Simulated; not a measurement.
**Single-point calculation, with input and output: C₈HCl**

System: C₈HCl (slab, 10 atoms in the cell).
Method: DFT PBE+D3(BJ), scalar-relativistic, plane waves, PAW, PAW set soft_1, no spin polarisation.

Figures and captions count atoms from 1; the log counts them from 0 in places.

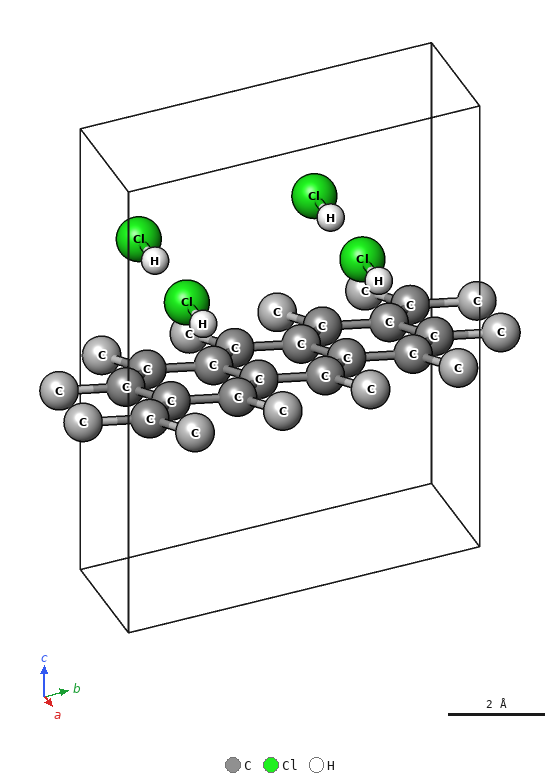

*The input geometry (ball-and-stick view of the 1 × 2 repeat of the cell, with the vacuum cut short, seen slightly off an axis; neighbours outside the cell are drawn fainter). An atom can appear more than once, as a periodic image.*

Near neighbours in the periodic cell (some may lie outside the picture): C has 3 C at 1.42 Å; Cl has 1 H at 1.67 Å; H has 1 Cl at 1.67 Å.

## The input
```yaml
crystal:
  lattice:
    - [4.9314011751, 0.0, 0.0]
    - [-2.4657005876, 4.2707186939, 0.0]
    - [0.0, 0.0, 18.0]
  atoms:
    - { symbol: C, position: [0.1666666667, 0.3333333333, 0.2222222222] }
    - { symbol: C, position: [0.1666666667, 0.8333333333, 0.2222222222] }
    - { symbol: C, position: [0.6666666667, 0.3333333333, 0.2222222222] }
    - { symbol: C, position: [0.6666666667, 0.8333333333, 0.2222222222] }
    - { symbol: C, position: [0.3333333333, 0.1666666667, 0.2222222222] }
    - { symbol: C, position: [0.3333333333, 0.6666666667, 0.2222222222] }
    - { symbol: C, position: [0.8333333333, 0.1666666667, 0.2222222222] }
    - { symbol: C, position: [0.8333333333, 0.6666666667, 0.2222222222] }
    - { symbol: Cl, position: [-0.0027577972, 0.3333333333, 0.3666666667] }
    - { symbol: H, position: [0.3360911305, 0.3333333333, 0.3666666667] }
basis:
  ecutwfc: 420
kpoints:
  mp_grid: { grid: [6, 6, 1] }
hamiltonian:
  xc: pbe
  pseudopotentials: { kind: paw, paw: { folder: soft_1 } }
  dispersion: d3bj
scf:
  occupations: { method: gaussian, width: 0.1 }
output:
  forces: true
  eigenvalues: true
  write_density: true
  write_potential: true
  elf: true
  volumetric_format: npy
efield:
  axis: 3
  dipole_correction: true
  ramp_width: 0.04
```

Launched with:
```bash
dft run input.yaml --threads 1 --pin off --max-ram 3072MiB --backend cpu --events-out ev --progress --plain --runs-dir out
```

## Output
```
Engine: dft, aarch64-unknown-linux-gnu
Pseudopotentials: kind: paw
Pseudopotential: C, paw, valence charge 4, recommended cutoff 420 eV (normal), [file]
Pseudopotential: Cl, paw, valence charge 7, recommended cutoff 420 eV (normal), [file]
Pseudopotential: H, paw, valence charge 1, recommended cutoff 420 eV (normal), [file]
Functional definition: PBE
  parameter kappa = 0.804
  parameter beta = 0.06672455060314922
  exchange = pbe_x(kappa = kappa, mu = beta*pi^2/3)
  correlation = pbe_c(beta = beta)
Crystal: 10 atoms, lattice volume = 379.091 Å³
Basis set: ecut = 420 eV, 7375 PW (Γ), exchange–correlation on 72×72×250 points (8 copies of the dense FFT grid, shifted against one another)
Bands: 30, of which v1, the nominal top of the filled ones, is band 20 counted from 1 (19 counted from 0)
Symmetry: 1 space group operations
Space group: P1 (ITA 1), of the structure as read, at distance tolerance 7.2e-5 Å
k-points: 20 of 36 (time reversal used)
Non-local potential: C, projectors of the file, l = 0: 2, l = 1: 2, l = 2: 1
Non-local potential: Cl, projectors of the file, l = 0: 2, l = 1: 2, l = 2: 1
Non-local potential: H, projectors of the file, l = 0: 2, l = 1: 1
PAW form: soft (Blöchl's): semilocal exchange-correlation on the pseudo side does not see the compensation charge
PAW one-centre angular grid: C, 110 points (default); XC on 64 Gauss nodes
PAW one-centre angular grid: Cl, 110 points (default); XC on 64 Gauss nodes
PAW one-centre angular grid: H, 110 points (default); XC on 64 Gauss nodes
Initial wavefunctions: pseudopotential atomic-orbital guess
Functional: x = pbe(κ = 0.804, μ = 0.2195149727645171), c = pbe(β = 0.06672455060314922)
SCF iter   1: F=—  HF=-3107.933346 eV  |F-HF|=—  |Δ(HF+E_count)|=         —  Δρ=5.68e-2  dr2=1.19e1  ethr=3.10e-3  p=0.000 e·Å  D=1.85e-6 V/Å  ΔV_dip=-0.00 eV  dr2_dipole=2.52e-2  V_vac-E_F(+/−)=8.11/8.11 eV  ⟨swp⟩=8.2  Hψ=3536  notcnv=0  defer=14
efield: sawtooth ramp at fractional position 0.7744 (placed from the atoms, in the widest stretch of the axis that holds none; the zero of the levels goes with the place), width 0.0400; the density the first Hamiltonian is built on has a dipole p = 0.000 e·Å; the dipole correction subtracts the counter field D = 1.85e-6 V/Å, which shifts the + side's vacuum level by -0.00 eV against the − side's; the planar-averaged density in the ramp window peaks in size at 1.2e-6 e/Å³
preconditioner: auto → Resta (q_TF=auto, 1.875 Å⁻¹)  ε∞=1.6  [insulator: Δε(μ)=0.256 eV  Ē_g=15.042 eV  σ=0.100 eV  W_gap=0.93  n_scr=52 (ndim 8)  ℏωp=12.1 eV  f_vac=0.662  D(μ)=0.24/eV (n_scr^D=0)  ε∞_Penn≈1.6  vacuum switching on, ρ_ref=1.6e-2 e/Å³]
SCF iter   2: F=—  HF=-3103.551142 eV  |F-HF|=—  |Δ(HF+E_count)|=    4.38e0  Δρ=2.37e-2  dr2=1.65e0  ethr=3.10e-3  p=0.092 e·Å  D=4.38e-2 V/Å  ΔV_dip=-0.79 eV  dr2_dipole=1.20e-2  V_vac-E_F(+/−)=5.20/5.99 eV  ⟨swp⟩=3.2  Hψ=1364  notcnv=0  defer=95
preconditioner: auto → LDOS  [insulator: Δε(μ)=0.100 eV  Ē_g=14.108 eV  σ=0.100 eV  W_gap=0.52  n_scr=52 (ndim 8)  ℏωp=12.1 eV  f_vac=0.674  D(μ)=0.97/eV (n_scr^D=2)  ε∞_Penn≈1.7  β→1.0]
SCF iter   3: F=—  HF=-3102.992936 eV  |F-HF|=—  |Δ(HF+E_count)|=   5.58e-1  Δρ=3.99e-3  dr2=1.04e-1  ethr=3.10e-3  p=-0.121 e·Å  D=-5.79e-2 V/Å  ΔV_dip=1.04 eV  dr2_dipole=1.14e-2  V_vac-E_F(+/−)=5.22/4.17 eV  ⟨swp⟩=3.3  Hψ=1331  notcnv=0  defer=76
SCF iter   4: F=—  HF=-3102.965734 eV  |F-HF|=—  |Δ(HF+E_count)|=   2.72e-2  Δρ=1.90e-3  dr2=3.75e-2  ethr=2.61e-4  p=-0.035 e·Å  D=-1.66e-2 V/Å  ΔV_dip=0.30 eV  dr2_dipole=7.65e-3  V_vac-E_F(+/−)=4.75/4.45 eV  ⟨swp⟩=3.4  Hψ=1235  notcnv=0  defer=73
SCF iter   5: F=—  HF=-3102.960097 eV  |F-HF|=—  |Δ(HF+E_count)|=   5.64e-3  Δρ=7.67e-4  dr2=2.67e-3  ethr=9.39e-5  p=-0.057 e·Å  D=-2.73e-2 V/Å  ΔV_dip=0.49 eV  dr2_dipole=1.22e-4  V_vac-E_F(+/−)=4.87/4.38 eV  ⟨swp⟩=2.7  Hψ=764  notcnv=0  defer=53
SCF iter   6: F=—  HF=-3102.959462 eV  |F-HF|=—  |Δ(HF+E_count)|=   6.35e-4  Δρ=2.08e-4  dr2=3.89e-4  ethr=6.67e-6  p=-0.064 e·Å  D=-3.06e-2 V/Å  ΔV_dip=0.55 eV  dr2_dipole=4.41e-5  V_vac-E_F(+/−)=4.91/4.36 eV  ⟨swp⟩=2.9  Hψ=1072  notcnv=0  defer=43
SCF iter   7: F=—  HF=-3102.959416 eV  |F-HF|=—  |Δ(HF+E_count)|=   4.55e-5  Δρ=9.29e-5  dr2=9.08e-5  ethr=9.71e-7  p=-0.063 e·Å  D=-3.02e-2 V/Å  ΔV_dip=0.54 eV  dr2_dipole=1.32e-5  V_vac-E_F(+/−)=4.90/4.36 eV  ⟨swp⟩=1.6  Hψ=696  notcnv=0  defer=43
SCF iter   8: F=—  HF=-3102.959305 eV  |F-HF|=—  |Δ(HF+E_count)|=   1.11e-4  Δρ=2.06e-5  dr2=2.48e-6  ethr=2.27e-7  p=-0.062 e·Å  D=-2.96e-2 V/Å  ΔV_dip=0.53 eV  dr2_dipole=2.11e-7  V_vac-E_F(+/−)=4.89/4.36 eV  ⟨swp⟩=2.5  Hψ=883  notcnv=0  defer=43
SCF iter   9: F=—  HF=-3102.959306 eV  |F-HF|=—  |Δ(HF+E_count)|=   6.03e-7  Δρ=7.26e-6  dr2=1.55e-7  ethr=6.20e-9  p=-0.062 e·Å  D=-2.95e-2 V/Å  ΔV_dip=0.53 eV  dr2_dipole=5.73e-10  V_vac-E_F(+/−)=4.89/4.36 eV  ⟨swp⟩=2.5  Hψ=942  notcnv=0  defer=43
SCF iter  10: F=-3102.959306 eV  HF=-3102.959306 eV  |F-HF|=2.46e-8  |Δ(HF+E_count)|=   1.54e-7  Δρ=1.84e-6  dr2=1.77e-8  ethr=2.50e-10  p=-0.062 e·Å  D=-2.95e-2 V/Å  ΔV_dip=0.53 eV  dr2_dipole=1.38e-9  V_vac-E_F(+/−)=4.89/4.36 eV  ⟨swp⟩=26.9  Hψ=6060  notcnv=0
SCF 1 converged in 10 iterations: F = -3102.959306 eV  dr2 = 1.77e-8
  greatest PAW one-centre occupation: 0.907 electrons in one spin orbital (limit 2), on the Cl atom at site 8 (counted from 0), in its partial waves of l = 0
```

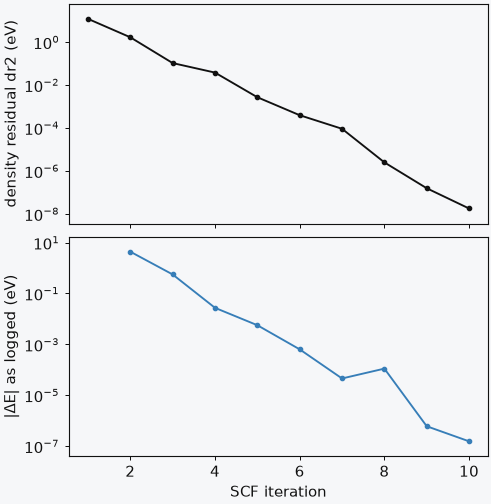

*Convergence of the self-consistent field: density residual dr2 and size of the energy change against the SCF iteration.*

The residual falls at every step.

```
WARN: The output density's exchange-correlation potential varies sharply where the density is thin. Do not read a vacuum level from v_tot or v_xc, or from such a field of the output density. On a cell that repeats whose density bears no net charge and no dipole along the vacuum's axis use v_es (v_loc + v_h of the components); under efield.dipole_correction with no amplitude use v_es + v_field, which holds any external_charges[].barrier, or the levels of the report's work_function block, which leave it out; under a non-zero efield.amplitude the vacuum is tilted and has no level; on a cell that repeats and bears such a dipole with no correction it is tilted too, and efield.dipole_correction with no amplitude gives each side of its ramp a level where efield: is served; in a cell that repeats whose density bears a net charge (total_charge, or a fill off its count) it is curved and has none; of a slab under crystal.periodic whose density bears no net charge use v_es, which has a level on each side, short of where the two are joined; of another it falls or rises all the way out and has none; of a slab beside external_charges read slab_vacuum_level instead, which it has where they leave it neutral. The grid or the basis barely resolves most such structure, and the values can differ between equally converged runs; as a rule a tighter scf.convergence.dr2_threshold does not remove it. Where the density itself ripples (under the LDA too) a higher basis.ecutwfc lessens it. The files hold the spikes' plane waves up to the density's cutoff. Files: v_tot_of_output_density and the like, and their columns of v_z.tsv (output.write_potential); v_xc_of_output_density and the like, and their columns of v_comp_z.tsv (output.write_potential_components). Measured: with its Gaussian average of σ = 0.25 Å subtracted twice, the exchange-correlation potential is over 0.1 eV at 333 of the grid points where the equally averaged density (valence and model cores) is under 1e-3 e/Å³, and 0.452 eV at the most among them, at an averaged density of 9.7e-4 e/Å³. The input density's (outcome.potential() and, of a run that writes arrays, v_tot and v_xc) is over 0.1 eV, so measured, at 336 points of its own thin density, 0.452 eV at the most. See output.write_potential in the manual, Limitations
SCF converged after 10 iterations
Free energy (F): -3102.959306 eV
Harris-Foulkes:  -3102.959306 eV  (|F-HF|=2.46e-8)
Internal energy: -3102.953676 eV  (E = F + TS)
E sigma→0 (E₀):  -3102.956491 eV
Entropy (-TS):   -0.005629 eV (-0.563 meV/atom)
Fermi energy:    -1.811232 eV
Dipole field:    D = -0.029564 V/Å  (p = -0.061937 e·Å, saw-weighted, corrected)
Work function:   Φ+ = 4.8908 eV   Φ− = 4.3586 eV
Levels:          The Fermi level and band energies are counted from a zero that moves with the ramp; work functions are not
--- Per-component energies (eV) ---
  E_band       = -421.472720
  E_kinetic    = 869.532018
  E_local      = -14398.443983  (includes V_loc(G=0)·N_el)
  E_nonlocal   = 219.349051
  E_hartree    = 6771.226196
  E_xc         = -489.728583
  E_vxc        = -587.545812  (∫ρ·V_xc dr)
  E_paw        = -1460.088122  (= ΣΔE_a)
  E_vpaw       = -65.902860  (= ΣTr[D̂ρ^β])
  E_aug_tail   = -0.000389  (compensation charges beyond the density's cutoff)
  E_efield     = 0.000916  (sawtooth field / dipole correction)
  E_vefield    = -0.920576  (∫n·V_field dr)
  E_ewald      = 5386.169171
  E_disp       = -0.969952  (pairwise vdW)
  E_smearing   = -0.005629  (= −TS)
  E_closure    = -0.000000  (closes the sum)
  Σ components = -3102.959306   (vs F -3102.959306, Δ=0.00e0)
--- Forces (eV/Å), atoms counted from 1 ---
  atom   1  C      0.14559506     0.11844912    -0.76332543
  atom   2  C      0.02554865     0.00476835     0.01680572
  atom   3  C      0.09208369     0.03452809    -0.12810067
  atom   4  C     -0.02411044     0.19205981    -0.11365309
  atom   5  C     -0.13644233    -0.04810674    -0.06440501
  atom   6  C     -0.02704108    -0.09695623    -0.23919536
  atom   7  C     -0.09428270    -0.26941888    -0.68612627
  atom   8  C      0.03377748    -0.03046312     0.06483884
  atom   9  Cl     4.00220746     0.13780094     1.82016138
  atom  10  H     -4.01734800    -0.04266852     0.09276205
  max |Σ_I F_I| component: 2.38e-4 eV/Å
--- Band table (eV; the first three rows and the last of 20) ---
  k-point 0: bands = ["-21.3331", "-17.7012", "-16.0701", "-16.0684", "-16.0428", "-15.0421", "-15.0297", "-15.0237", "-9.5098", "-8.2148", "-8.2106", "-8.2088", "-7.7676", "-5.4430", "-5.1735", "-4.8178", "-4.8130", "-4.2130", "-4.0652", "-3.6757", "-1.7334", "-0.1297", "-0.0732", "0.0808", "1.9517", "2.6639", "3.2340", "4.4210", "4.7064", "5.5632"]
  k-point 1: bands = ["-21.1695", "-17.7486", "-17.2729", "-16.4661", "-16.4440", "-14.3718", "-14.3665", "-13.5229", "-9.3254", "-8.6962", "-8.6941", "-8.0484", "-7.7844", "-5.7684", "-5.4627", "-5.1672", "-5.1399", "-4.6828", "-4.1783", "-3.8330", "-1.6703", "0.1486", "0.3027", "0.9810", "2.1684", "2.8483", "3.4436", "4.5651", "4.8431", "5.6523"]
  k-point 2: bands = ["-20.6805", "-18.7638", "-17.6571", "-16.8832", "-16.8435", "-13.2031", "-13.1983", "-11.4209", "-9.8412", "-9.8380", "-8.7804", "-7.8158", "-7.5734", "-7.1140", "-6.7412", "-5.9543", "-5.1962", "-5.1447", "-4.3624", "-3.9450", "-1.5766", "0.6987", "0.7867", "2.8129", "3.0691", "3.4207", "4.0712", "4.8982", "5.2762", "5.5906"]
  k-point 19: bands = ["-19.8870", "-19.8556", "-17.6659", "-17.0286", "-16.9738", "-12.3263", "-12.3197", "-10.7544", "-10.7437", "-9.2231", "-9.2134", "-8.5246", "-7.9449", "-7.3587", "-6.8433", "-6.8260", "-5.4042", "-5.2167", "-4.2606", "-3.9460", "-0.2072", "1.0067", "1.1022", "3.5432", "3.8252", "4.1036", "4.1573", "4.9464", "5.1365", "5.3778"]
```

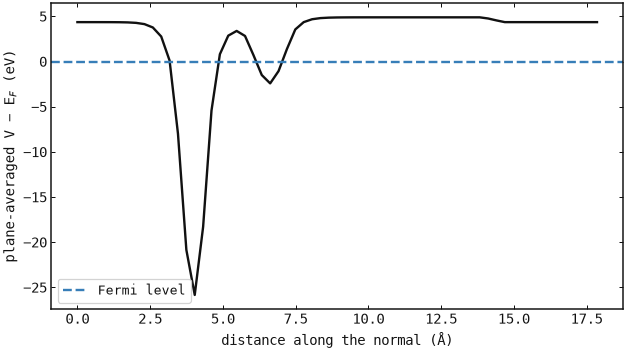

*Plane average of the electrostatic potential energy of an electron across the cell, from the Fermi level.*

The vacuum level lies 4.89 eV above the Fermi level on the upper side and 4.36 eV on the lower.

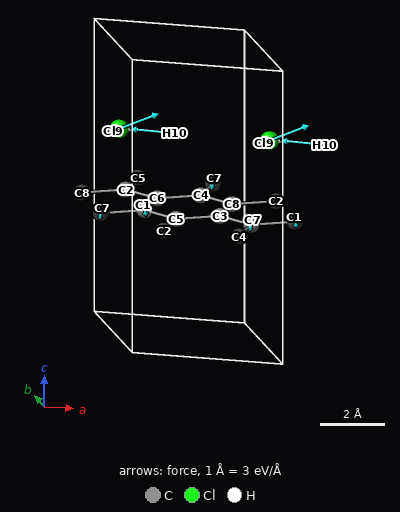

*Forces on the atoms as teal arrows (ball-and-stick view of the cell of the calculation, with the vacuum cut short, seen slightly off an axis; neighbours outside the cell are drawn fainter; atoms are numbered from 1 in the order of the input); the smallest are left out.*

The largest act on Cl9 (4.40 eV/Å); H10 (4.02 eV/Å). The geometry is not a stationary point of this energy.

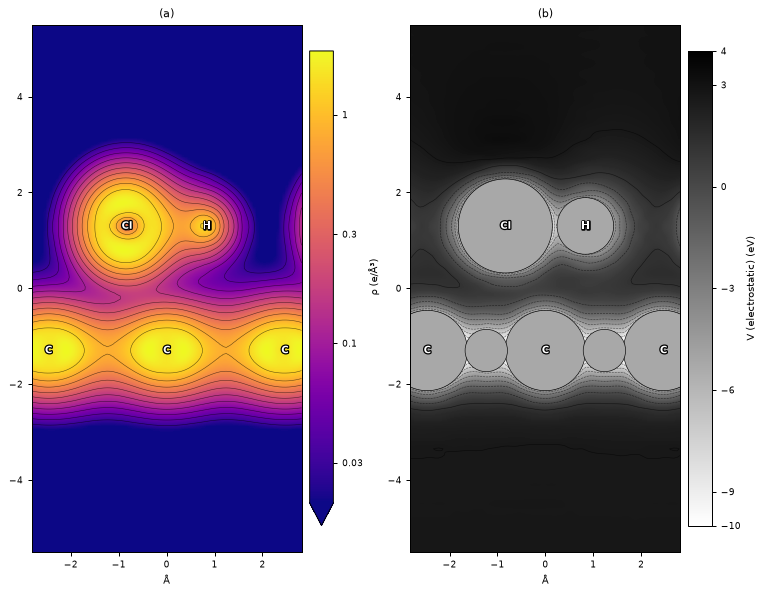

*(a) valence pseudo-density; (b) electrostatic potential energy of an electron on the (010) plane of the calculation cell, a cut from vacuum to vacuum. Grey discs, where drawn, cover atomic cores.*

Cl–H (1.67 Å): ρ at the midpoint is about 1 e/Å³, with its minimum of 0.75 e/Å³ about 1.1 Å from Cl. The density dies away to nearly zero in the vacuum. The fields are those of the smooth PAW valence density.

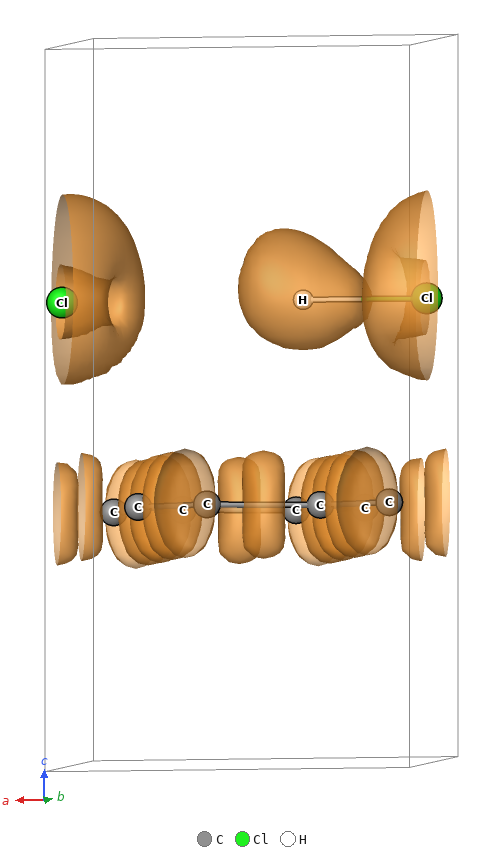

*Isosurface of the ELF at 0.8 (orange), seen at an oblique angle. Core shells and regions of very low density are left out. Sticks mark near contacts.*

Values along the shortest contacts: Cl–H (1.67 Å): the ELF climbs to about 1 towards the hydrogen, as it does in any bond to H.

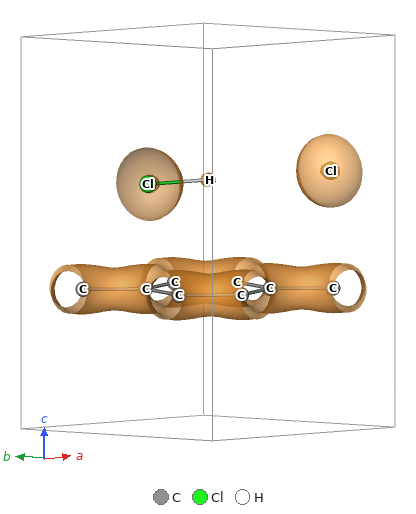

*Isosurface of the valence pseudo-density at 1 e/Å³ (orange), seen at an oblique angle. Sticks mark near contacts.*

At this value the density is joined into sheets; it holds about 50 % of the electrons treated as valence. It is pinched off along the Cl–H (1.67 Å) contacts. On the grid the lowest density along these lines, outside the cores, is 2 e/Å³ (C–C, 1.42 Å) and 0.75 e/Å³ (Cl–H, 1.67 Å).

## Key numbers

- outcome: converged
- electrons treated: 40
- free energy: −3102.9593 eV
- work function, top face: 4.89 eV
- work function, bottom face: 4.36 eV
- Fermi energy: −1.811 eV
- gap on the k-point mesh: 0.12 eV
- work function (upper face): 4.89 eV
- largest force (length of the vector): 4.399 eV/Å
- hardware: 1 thread of Arm Neoverse V1, 24 GiB of memory available, shared host
- wall time: 30 s
- peak memory: 0.53 GiB

Warnings of the run: the exchange-correlation potential is rough where the density is thin.
